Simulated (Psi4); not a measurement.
# CdFH2N (SMILES [NH2][Cd][F]): MP2/def2-TZVP (core potential, density fitting for correlation, ints tolerance 1e-08, sweep point 4)

What is the vertical ionisation energy of CdFH2N at MP2/def2-TZVP (core potential, density fitting for correlation, ints tolerance 1e-08, sweep point 4)? 

The results are computed with Psi4 1.11.

### Step 1. Starting point

The species is CdFH2N (5 atoms), typed as a singlet with charge 0. As SMILES, `[NH2][Cd][F]`. Geometry: relaxed at PBE0-D4/def2-TZVP.

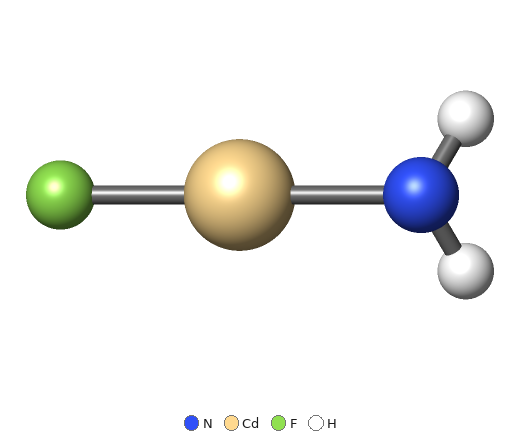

The structure, seen from a chosen angle (nitrogen blue, cadmium orange, fluorine green, hydrogen white).

### Step 2. A single-point energy at MP2/def2-TZVP (core potential, density fitting for correlation, ints tolerance 1e-08, sweep point 4)

Input file input.inp:

```
memory 1.6 GB

molecule {
  0 1
  N     -0.333400     0.922000    -0.346300
  Cd     0.604700    -0.740300     0.245400
  F      1.652200    -2.274900     0.787100
  H     -0.955600     0.728600    -1.123800
  H     -0.917900     1.290800     0.396200
  symmetry c1
}

set {
  basis           def2-TZVP
  puream          true
  scf_type        direct
  num_frozen_docc 2
  ints_tolerance  1e-08
  maxiter         60
}

energy_value = energy('mp2')
```

The run is started by

```sh
$ psi4 -n 1 input.inp input.out
```

input.out:

```text
Psi4 1.11 release

   => Loading Basis Set <=

    Name: DEF2-TZVP
    Role: ORBITAL
    Keyword: BASIS

    !!!  WARNING: ECP capability is in beta. Please check occupations closely.  !!!

         ---------------------------------------------------------
                                   SCF
                              RHF Reference
                        1 Threads,   1525 MiB Core
         ---------------------------------------------------------

  ==> Geometry <==

    Molecular point group: c1
    Full point group: C1

    Geometry (in Angstrom), charge = 0, multiplicity = 1:

       Center              X                  Y                   Z               Mass
    ------------   -----------------  -----------------  -----------------  -----------------
         N           -0.962660218278     1.678081924479    -0.596923472428    14.003074004430
         CD          -0.024560218278     0.015781924479    -0.005223472428   113.903365090000
         F            1.022939781722    -1.518818075521     0.536476527572    18.998403162730
         H           -1.584860218278     1.484681924479    -1.374423472428     1.007825032230
         H           -1.547160218278     2.046881924479     0.145576527572     1.007825032230

  Running in c1 symmetry.

[... 90 lines left out ...]
                           Total Energy        Delta E     RMS |[F,P]|
[... 3 lines left out ...]
   @DF-RHF iter   2:  -321.86718613552728   -1.28964e-01   5.10211e-03 ADIIS/DIIS
[... 2 lines left out ...]
   @DF-RHF iter   5:  -321.98704864193974   -4.84798e-04   7.41443e-05 DIIS
[... 2 lines left out ...]
   @DF-RHF iter   8:  -321.98712870087445   -7.09219e-07   2.41749e-06 DIIS
[... 2 lines left out ...]
   @DF-RHF iter  11:  -321.98712881047544   -2.20592e-09   8.81929e-08 DIIS
[... 3 lines left out ...]
  DF guess converged.
[... 13 lines left out ...]
   @RHF iter  16:  -321.98716461261648   -3.31795e-10   9.06980e-08 DIIS
[... 2 lines left out ...]
  Energy and wave function converged.
[... 34 lines left out ...]
    Nuclear Repulsion Energy =            112.8836395920054798
[... 2 lines left out ...]
    Total Energy =                       -321.9871646126582618
[... 16 lines left out ...]
 Dipole Z            :          1.1223770           -1.2916126           -0.1692356
[... 23 lines left out ...]
   => Auxiliary Basis Set <=

  Basis Set: (DEF2-TZVP AUX)
    Blend: DEF2-TZVP-RI
    Number of shells: 89
    Number of basis functions: 325
    Number of Cartesian functions: 424
    Spherical Harmonics?: true
    Max angular momentum: 5

	 --------------------------------------------------------
	                 NBF =   114, NAUX =   325
	 --------------------------------------------------------
	   CLASS    FOCC     OCC    AOCC    AVIR     VIR    FVIR
	   PAIRS       2      19      17      95      95       0
	 --------------------------------------------------------

	-----------------------------------------------------------
	 ==================> DF-MP2 Energies <====================
	-----------------------------------------------------------
	 Reference Energy          =    -321.9871646126582618 [Eh]
	 Singles Energy            =      -0.0000000000000000 [Eh]
	 Same-Spin Energy          =      -0.2970068861503879 [Eh]
	 Opposite-Spin Energy      =      -0.6865042190377011 [Eh]
	 Correlation Energy        =      -0.9835111051880889 [Eh]
	 Total Energy              =    -322.9706757178463477 [Eh]
	-----------------------------------------------------------
	 ================> DF-SCS-MP2 Energies <==================
	-----------------------------------------------------------
	 SCS Same-Spin Scale       =       0.3333333333333333 [-]
	 SCS Opposite-Spin Scale   =       1.2000000000000000 [-]
	 SCS Same-Spin Energy      =      -0.0990022953834626 [Eh]
	 SCS Opposite-Spin Energy  =      -0.8238050628452412 [Eh]
	 SCS Correlation Energy    =      -0.9228073582287039 [Eh]
	 SCS Total Energy          =    -322.9099719708869429 [Eh]
	-----------------------------------------------------------

	total time  =          0 seconds =       0.00 minutes

    Psi4 run time: 0:00:07.93
```

Run time: 9.3 s. Hardware: 1 thread of Intel Xeon Platinum 8259CL at 2.50GHz (Skylake/Cascade Lake), shared host; peak memory 0.24 GiB.

### Step 3. The doublet cation at the same level

Input file input.dat:

```
memory 1.6 GB

molecule geom {
  1 2
  N     -0.333400     0.922000    -0.346300
  Cd     0.604700    -0.740300     0.245400
  F      1.652200    -2.274900     0.787100
  H     -0.955600     0.728600    -1.123800
  H     -0.917900     1.290800     0.396200
  symmetry c1
}

set reference uhf
set puream true
set scf_type direct
set num_frozen_docc 2
set ints_tolerance 1e-08
set maxiter 150

result = energy("mp2/def2-TZVP")
```

The run is started by

```sh
$ psi4 -i input.dat -o output.dat -n 1
```

output.dat (excerpt; [...] marks lines left out):

```text
[...]
    !!!  WARNING: ECP capability is in beta. Please check occupations closely.  !!!
[...]
  Running in c1 symmetry.
[...]
   @DF-UHF iter   2:  -321.62538938052614   -8.36506e-02   3.87264e-03 DIIS/ADIIS
[...]
   @UHF iter  21:  -321.68642020494343   -2.52385e-11   3.25082e-08 DIIS
[...]
   @S^2 Expected:                7.500000000E-01
[...]
```

Run time: 11 s. Hardware: 1 thread of Intel Xeon Platinum 8259CL at 2.50GHz (Skylake/Cascade Lake), shared host; peak memory 0.24 GiB.

### Step 4. Summary of results

At MP2/def2-TZVP (core potential, density fitting for correlation, ints tolerance 1e-08, sweep point 4), 2 core orbitals frozen:

```
                                                                  quantity          value
                                              singlet CdFH2N: total energy  -322.97068 Eh
                       singlet CdFH2N: HOMO energy (Hartree–Fock orbitals)      -10.65 eV
                       singlet CdFH2N: LUMO energy (Hartree–Fock orbitals)        1.32 eV
                     singlet CdFH2N: HOMO–LUMO gap (Hartree–Fock orbitals)       11.97 eV
               singlet CdFH2N: correlation energy (2 core orbitals frozen)     -983.5 mEh
                                              doublet cation: total energy  -322.60555 Eh
doublet cation: HOMO energy (Hartree–Fock orbitals) (highest over α and β)      -19.24 eV
 doublet cation: LUMO energy (Hartree–Fock orbitals) (lowest over α and β)       -6.64 eV
               doublet cation: correlation energy (2 core orbitals frozen)     -919.1 mEh
                                                      doublet cation: ⟨S²⟩          0.759
                        vertical ionisation energy (to the doublet cation)       9.936 eV
```

What this shows: The vertical ionisation energy comes to 9.94 eV (229 kcal/mol).
